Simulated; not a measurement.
# Geometry relaxation, with input and output: C4H10FGa (part 3 of 3)

The same run, continued: C4H10FGa, SMILES C[CH2][Ga]([F])[CH2]C; RKS PBE0-D4/def2-TZVP. The geometry: PBE-D4/def2-SVP start.

**Trajectory as extended XYZ, continued**
```
16
Properties=species:S:1:pos:R:3:forces:R:3 step=38 energy=-59395.86602 accepted=F
C    -1.2964    2.1699   -1.5229    0.0596   0.0442  -0.0209
C    -1.5516    0.9737   -0.6110   -0.0627  -0.0256   0.0077
Ga    0.0747    0.0228   -0.0491    0.0236   0.0099  -0.0044
F     1.4726    0.4284   -1.0741   -0.0175  -0.0080   0.0137
C     0.5435   -1.2626    1.3635   -0.0405  -0.0085   0.0391
C     1.8449   -2.0178    1.1146    0.0454  -0.0136  -0.0308
H    -0.7242    1.8859   -2.4115   -0.0511   0.0142   0.0834
H    -2.2349    2.6222   -1.8589    0.0205  -0.0048   0.0030
H    -0.7202    2.9515   -1.0154   -0.0557  -0.0819  -0.0411
H    -2.1107    1.2661    0.2868    0.0397  -0.0123  -0.0662
H    -2.1851    0.2299   -1.1152    0.0434   0.0643   0.0326
H    -0.2986   -1.9522    1.4999    0.0527   0.0403  -0.0087
H     0.6010   -0.6891    2.2991    0.0014  -0.0352  -0.0572
H     2.6837   -1.3337    0.9573   -0.0587  -0.0438   0.0125
H     2.0959   -2.6687    1.9585   -0.0002   0.0149  -0.0246
H     1.7824   -2.6489    0.2223    0.0000   0.0459   0.0620
16
Properties=species:S:1:pos:R:3:forces:R:3 step=40 energy=-59395.86679
C    -1.2977    2.1722   -1.5193    0.0247   0.0227  -0.0107
C    -1.5511    0.9710   -0.6145   -0.0278  -0.0121   0.0036
Ga    0.0767    0.0223   -0.0527    0.0135   0.0020  -0.0059
F     1.4726    0.4226   -1.0815   -0.0101  -0.0034   0.0082
C     0.5455   -1.2593    1.3631   -0.0167  -0.0016   0.0176
C     1.8440   -2.0196    1.1161    0.0207  -0.0068  -0.0133
H    -0.7222    1.8943   -2.4056   -0.0210   0.0036   0.0334
H    -2.2360    2.6231   -1.8565    0.0089  -0.0025   0.0018
H    -0.7269    2.9514   -1.0062   -0.0227  -0.0325  -0.0162
H    -2.1130    1.2574    0.2816    0.0168  -0.0037  -0.0253
H    -2.1803    0.2295   -1.1242    0.0180   0.0251   0.0135
H    -0.2974   -1.9449    1.5043    0.0206   0.0160  -0.0048
H     0.6070   -0.6823    2.2948    0.0006  -0.0143  -0.0222
H     2.6834   -1.3395    0.9543   -0.0247  -0.0166   0.0054
H     2.0949   -2.6669    1.9621   -0.0008   0.0057  -0.0098
H     1.7777   -2.6539    0.2280    0.0002   0.0186   0.0248
16
Properties=species:S:1:pos:R:3:forces:R:3 step=42 energy=-59395.86704
C    -1.2988    2.1687   -1.5252    0.0030  -0.0005   0.0002
C    -1.5494    0.9776   -0.6068   -0.0041  -0.0026  -0.0035
Ga    0.0779    0.0228   -0.0534    0.0038   0.0077   0.0050
F     1.4753    0.4286   -1.0769   -0.0022  -0.0022   0.0001
C     0.5414   -1.2665    1.3570   -0.0006  -0.0032  -0.0003
C     1.8472   -2.0169    1.1186    0.0002   0.0001  -0.0014
H    -0.7379    1.8777   -2.4154   -0.0021   0.0013   0.0025
H    -2.2375    2.6243   -1.8542    0.0004  -0.0003   0.0000
H    -0.7154    2.9462   -1.0266   -0.0015  -0.0026  -0.0017
H    -2.0974    1.2768    0.2929    0.0029  -0.0010  -0.0022
H    -2.1901    0.2372   -1.1013    0.0004   0.0032   0.0022
H    -0.2981   -1.9581    1.4830    0.0022   0.0004  -0.0001
H     0.5891   -0.6974    2.2935   -0.0010  -0.0007  -0.0034
H     2.6837   -1.3305    0.9742   -0.0023  -0.0018   0.0008
H     2.0916   -2.6712    1.9606    0.0003   0.0004  -0.0008
H     1.7954   -2.6417    0.2239    0.0006   0.0017   0.0025
16
Properties=species:S:1:pos:R:3:forces:R:3 step=44 energy=-59395.86713
C    -1.2996    2.1641   -1.5334    0.0032  -0.0067   0.0042
C    -1.5476    0.9865   -0.5968   -0.0029   0.0033  -0.0036
Ga    0.0788    0.0257   -0.0502   -0.0019   0.0017   0.0048
F     1.4775    0.4355   -1.0697    0.0022   0.0001  -0.0023
C     0.5365   -1.2760    1.3509    0.0010  -0.0028   0.0016
C     1.8512   -2.0133    1.1206   -0.0023   0.0035  -0.0031
H    -0.7557    1.8570   -2.4288   -0.0030   0.0023   0.0045
H    -2.2390    2.6248   -1.8532    0.0014   0.0005   0.0000
H    -0.7006    2.9415   -1.0534   -0.0029  -0.0039  -0.0034
H    -2.0803    1.3022    0.3066    0.0027  -0.0017  -0.0047
H    -2.2019    0.2455   -1.0723    0.0026   0.0043   0.0029
H    -0.2991   -1.9759    1.4575    0.0038   0.0023   0.0000
H     0.5670   -0.7181    2.2950   -0.0009  -0.0028  -0.0050
H     2.6845   -1.3188    0.9975   -0.0041  -0.0040   0.0009
H     2.0888   -2.6772    1.9571    0.0005   0.0008  -0.0018
H     1.8167   -2.6259    0.2166    0.0007   0.0033   0.0050
16
Properties=species:S:1:pos:R:3:forces:R:3 step=46 energy=-59395.86719
C    -1.3001    2.1601   -1.5396    0.0009  -0.0071   0.0053
C    -1.5461    0.9936   -0.5887    0.0005   0.0060  -0.0028
Ga    0.0793    0.0278   -0.0478   -0.0058  -0.0039   0.0017
F     1.4788    0.4396   -1.0653    0.0035   0.0014  -0.0021
C     0.5322   -1.2836    1.3458    0.0034  -0.0006   0.0014
C     1.8543   -2.0098    1.1223   -0.0039   0.0034  -0.0015
H    -0.7703    1.8402   -2.4388   -0.0022   0.0016   0.0035
H    -2.2396    2.6257   -1.8519    0.0014   0.0009  -0.0004
H    -0.6884    2.9366   -1.0746   -0.0021  -0.0025  -0.0028
H    -2.0664    1.3223    0.3173    0.0012  -0.0008  -0.0038
H    -2.2111    0.2527   -1.0490    0.0024   0.0022   0.0020
H    -0.2995   -1.9903    1.4367    0.0028   0.0023  -0.0006
H     0.5486   -0.7350    2.2956   -0.0006  -0.0026  -0.0027
H     2.6843   -1.3087    1.0164   -0.0029  -0.0030   0.0006
H     2.0867   -2.6814    1.9541    0.0008   0.0003  -0.0014
H     1.8341   -2.6123    0.2112    0.0005   0.0024   0.0035
16
Properties=species:S:1:pos:R:3:forces:R:3 step=48 energy=-59395.86723
C    -1.3001    2.1568   -1.5444   -0.0019  -0.0074   0.0062
C    -1.5451    0.9995   -0.5821    0.0029   0.0065  -0.0034
Ga    0.0789    0.0288   -0.0459   -0.0054  -0.0051   0.0006
F     1.4792    0.4424   -1.0615    0.0029   0.0014  -0.0014
C     0.5287   -1.2900    1.3418    0.0046   0.0005  -0.0002
C     1.8569   -2.0066    1.1237   -0.0053   0.0030   0.0004
H    -0.7821    1.8262   -2.4465   -0.0009   0.0002   0.0013
H    -2.2393    2.6270   -1.8506    0.0007   0.0012  -0.0007
H    -0.6778    2.9320   -1.0918   -0.0007  -0.0008  -0.0010
H    -2.0553    1.3389    0.3257    0.0003   0.0002  -0.0021
H    -2.2189    0.2591   -1.0301    0.0016   0.0011   0.0008
H    -0.2994   -2.0024    1.4199    0.0016   0.0013  -0.0007
H     0.5335   -0.7490    2.2959   -0.0001  -0.0019  -0.0011
H     2.6839   -1.3000    1.0317   -0.0014  -0.0014   0.0005
H     2.0856   -2.6844    1.9515    0.0011  -0.0001  -0.0009
H     1.8484   -2.6008    0.2071    0.0001   0.0013   0.0017
16
Properties=species:S:1:pos:R:3:forces:R:3 step=50 energy=-59395.86723 accepted=F
C    -1.3003    2.1488   -1.5554    0.0130   0.0037  -0.0035
C    -1.5429    1.0134   -0.5669   -0.0126   0.0020   0.0044
Ga    0.0774    0.0306   -0.0416   -0.0023  -0.0078  -0.0053
F     1.4793    0.4476   -1.0538   -0.0009   0.0010   0.0021
C     0.5205   -1.3052    1.3321   -0.0043  -0.0006   0.0123
C     1.8631   -1.9986    1.1273    0.0067   0.0018  -0.0096
H    -0.8109    1.7928   -2.4647   -0.0109   0.0072   0.0202
H    -2.2381    2.6313   -1.8470    0.0069  -0.0011   0.0001
H    -0.6518    2.9201   -1.1323   -0.0148  -0.0177  -0.0093
H    -2.0292    1.3782    0.3449    0.0073  -0.0052  -0.0166
H    -2.2376    0.2749   -0.9862    0.0133   0.0134   0.0073
H    -0.2986   -2.0314    1.3799    0.0129   0.0120  -0.0013
H     0.4974   -0.7825    2.2965    0.0010  -0.0103  -0.0145
H     2.6824   -1.2788    1.0687   -0.0154  -0.0136   0.0013
H     2.0836   -2.6913    1.9452    0.0007   0.0035  -0.0056
H     1.8829   -2.5725    0.1974   -0.0006   0.0117   0.0179
16
Properties=species:S:1:pos:R:3:forces:R:3 step=52 energy=-59395.86729
C    -1.3001    2.1503   -1.5530    0.0035   0.0002   0.0001
C    -1.5433    1.0109   -0.5697   -0.0035   0.0014   0.0004
Ga    0.0772    0.0291   -0.0435   -0.0006  -0.0028  -0.0017
F     1.4788    0.4456   -1.0563   -0.0005   0.0003   0.0007
C     0.5219   -1.3027    1.3334   -0.0002  -0.0001   0.0038
C     1.8621   -1.9997    1.1270    0.0010   0.0008  -0.0028
H    -0.8062    1.7991   -2.4611   -0.0030   0.0016   0.0050
H    -2.2379    2.6313   -1.8469    0.0016  -0.0001  -0.0001
H    -0.6559    2.9216   -1.1247   -0.0039  -0.0046  -0.0024
H    -2.0334    1.3708    0.3414    0.0021  -0.0012  -0.0044
H    -2.2347    0.2727   -0.9942    0.0039   0.0038   0.0021
H    -0.2984   -2.0266    1.3868    0.0036   0.0034  -0.0007
H     0.5032   -0.7764    2.2956    0.0001  -0.0031  -0.0043
H     2.6823   -1.2820    1.0625   -0.0043  -0.0038   0.0006
H     2.0842   -2.6894    1.9468    0.0003   0.0010  -0.0015
H     1.8774   -2.5772    0.1998   -0.0001   0.0034   0.0051
16
Properties=species:S:1:pos:R:3:forces:R:3 step=54 energy=-59395.86731
C    -1.3003    2.1467   -1.5579    0.0058   0.0033  -0.0031
C    -1.5421    1.0179   -0.5623   -0.0061  -0.0012   0.0025
Ga    0.0761    0.0284   -0.0432    0.0008  -0.0010  -0.0016
F     1.4778    0.4451   -1.0557   -0.0011  -0.0002   0.0008
C     0.5177   -1.3106    1.3277   -0.0028  -0.0008   0.0056
C     1.8655   -1.9951    1.1299    0.0039   0.0002  -0.0047
H    -0.8220    1.7831   -2.4695   -0.0039   0.0026   0.0070
H    -2.2369    2.6349   -1.8436    0.0023  -0.0008   0.0002
H    -0.6425    2.9148   -1.1445   -0.0054  -0.0062  -0.0031
H    -2.0190    1.3901    0.3511    0.0029  -0.0019  -0.0055
H    -2.2444    0.2819   -0.9722    0.0046   0.0048   0.0025
H    -0.2972   -2.0417    1.3654    0.0048   0.0043  -0.0005
H     0.4837   -0.7933    2.2943    0.0002  -0.0036  -0.0060
H     2.6810   -1.2706    1.0831   -0.0058  -0.0051   0.0006
H     2.0832   -2.6919    1.9448    0.0000   0.0014  -0.0018
H     1.8966   -2.5622    0.1966   -0.0004   0.0044   0.0070
16
Properties=species:S:1:pos:R:3:forces:R:3 step=56 energy=-59395.86734
C    -1.3007    2.1424   -1.5640    0.0033   0.0013  -0.0021
C    -1.5398    1.0287   -0.5509   -0.0032  -0.0005   0.0019
Ga    0.0743    0.0252   -0.0457   -0.0007   0.0002  -0.0004
F     1.4738    0.4364   -1.0633   -0.0002  -0.0002  -0.0002
C     0.5112   -1.3230    1.3176   -0.0010  -0.0014   0.0039
C     1.8715   -1.9871    1.1363    0.0019   0.0011  -0.0036
H    -0.8468    1.7613   -2.4809   -0.0025   0.0020   0.0051
H    -2.2352    2.6420   -1.8365    0.0021  -0.0005   0.0002
H    -0.6227    2.9043   -1.1729   -0.0038  -0.0041  -0.0020
H    -1.9952    1.4185    0.3661    0.0019  -0.0016  -0.0042
H    -2.2592    0.2975   -0.9390    0.0030   0.0032   0.0015
H    -0.2942   -2.0656    1.3304    0.0041   0.0032  -0.0001
H     0.4515   -0.8192    2.2900    0.0003  -0.0028  -0.0049
H     2.6784   -1.2519    1.1183   -0.0050  -0.0042   0.0003
H     2.0815   -2.6946    1.9440    0.0002   0.0009  -0.0014
H     1.9288   -2.5376    0.1945   -0.0005   0.0035   0.0058
16
Properties=species:S:1:pos:R:3:forces:R:3 step=58 energy=-59395.86734
C    -1.3007    2.1409   -1.5664    0.0049   0.0009  -0.0018
C    -1.5386    1.0343   -0.5451   -0.0047   0.0019   0.0032
Ga    0.0731    0.0231   -0.0475   -0.0028  -0.0047  -0.0038
F     1.4695    0.4261   -1.0725   -0.0002   0.0008   0.0010
C     0.5078   -1.3293    1.3124   -0.0004  -0.0008   0.0073
C     1.8748   -1.9822    1.1403    0.0026   0.0024  -0.0061
H    -0.8582    1.7515   -2.4855   -0.0033   0.0028   0.0065
H    -2.2340    2.6460   -1.8328    0.0026  -0.0008   0.0002
H    -0.6132    2.8996   -1.1857   -0.0051  -0.0050  -0.0027
H    -1.9833    1.4326    0.3737    0.0024  -0.0022  -0.0059
H    -2.2666    0.3061   -0.9226    0.0055   0.0038   0.0024
H    -0.2918   -2.0783    1.3120    0.0051   0.0056  -0.0008
H     0.4341   -0.8328    2.2876    0.0006  -0.0043  -0.0065
H     2.6768   -1.2412    1.1382   -0.0067  -0.0065   0.0002
H     2.0808   -2.6955    1.9439    0.0003   0.0011  -0.0016
H     1.9466   -2.5233    0.1940   -0.0006   0.0050   0.0084
16
Properties=species:S:1:pos:R:3:forces:R:3 step=60 energy=-59395.86736
C    -1.3004    2.1404   -1.5671   -0.0005  -0.0023   0.0022
C    -1.5382    1.0370   -0.5424    0.0009   0.0006  -0.0018
Ga    0.0715    0.0200   -0.0502    0.0005   0.0020   0.0006
F     1.4664    0.4194   -1.0786   -0.0011  -0.0007   0.0002
C     0.5061   -1.3326    1.3096    0.0040  -0.0024  -0.0009
C     1.8767   -1.9793    1.1427   -0.0045   0.0025   0.0000
H    -0.8640    1.7474   -2.4873   -0.0003   0.0001   0.0000
H    -2.2327    2.6489   -1.8302    0.0003   0.0003  -0.0003
H    -0.6081    2.8968   -1.1912   -0.0002   0.0000   0.0001
H    -1.9769    1.4389    0.3775    0.0005  -0.0002  -0.0002
H    -2.2708    0.3112   -0.9150    0.0001   0.0005  -0.0001
H    -0.2901   -2.0850    1.3031    0.0007   0.0002   0.0000
H     0.4251   -0.8391    2.2854    0.0001  -0.0001  -0.0009
H     2.6755   -1.2354    1.1485   -0.0008  -0.0005   0.0003
H     2.0809   -2.6952    1.9444    0.0005  -0.0001  -0.0002
H     1.9562   -2.5158    0.1947   -0.0002   0.0003   0.0010
```

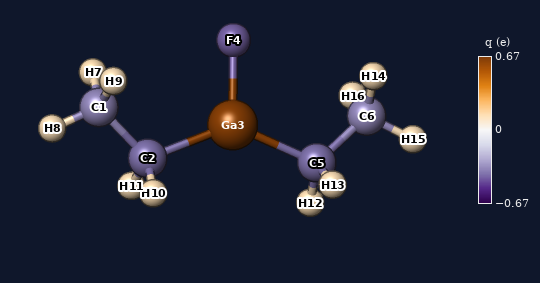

**Figure 1.** Mulliken charges, as the colour of each atom (ball-and-stick view, seen at a tilt; atoms are numbered from 1 in the order of the input; Mulliken charges depend strongly on the basis). By element: C −0.40 to −0.35, Ga +0.64, F −0.43 and H +0.12 to +0.13 e.

This output came from the following input.

**The input**
```yaml
crystal:
  periodic: [false, false, false]
  atoms:
    - {symbol: C, position_ang: [-1.546467, 2.176194, -1.018000]}
    - {symbol: C, position_ang: [-1.356338, 0.654773, -1.144619]}
    - {symbol: Ga, position_ang: [0.363820, 0.034594, -0.377192]}
    - {symbol: F, position_ang: [1.711285, 0.188742, -1.551698]}
    - {symbol: C, position_ang: [0.996271, -0.712980, 1.346840]}
    - {symbol: C, position_ang: [1.436943, -2.182115, 1.229367]}
    - {symbol: H, position_ang: [-0.733028, 2.738549, -1.522047]}
    - {symbol: H, position_ang: [-2.502502, 2.508926, -1.476537]}
    - {symbol: H, position_ang: [-1.567699, 2.509080, 0.041357]}
    - {symbol: H, position_ang: [-2.188901, 0.110382, -0.650130]}
    - {symbol: H, position_ang: [-1.354563, 0.347512, -2.211850]}
    - {symbol: H, position_ang: [0.202101, -0.591287, 2.113674]}
    - {symbol: H, position_ang: [1.850093, -0.074668, 1.663187]}
    - {symbol: H, position_ang: [2.236715, -2.313287, 0.471151]}
    - {symbol: H, position_ang: [1.833116, -2.569687, 2.192635]}
    - {symbol: H, position_ang: [0.596255, -2.847226, 0.937861]}
basis:
  gaussian: {orbitals: def2-TZVP}
hamiltonian: {xc: pbe0, dispersion: d4}
relax: {f_tol: 0.005, max_steps: 150}
```

Command:
```bash
dft run in.yaml --threads 4 --pin off --events-out ev --progress --plain --max-ram 11315MiB
```

**Key numbers**

```json
{"quantity": "outcome", "value": "converged"}
{"quantity": "total energy", "value": "−59395.8674 eV"}
{"quantity": "mean-field energy", "value": "−59395.6024 eV"}
{"quantity": "dispersion energy", "value": "−0.2650 eV"}
{"quantity": "SCF solution under orbital rotations", "value": "stable"}
{"quantity": "largest force (length of the vector) at the end", "value": "0.005 eV/Å"}
{"quantity": "dipole moment", "value": "2.76 D"}
{"quantity": "hardware", "value": "4 threads of Arm Neoverse V2, 23 GiB of memory available, shared host"}
{"quantity": "wall time", "value": "7.3 min (CPU time 28 min)"}
{"quantity": "peak memory", "value": "0.94 GiB"}
```
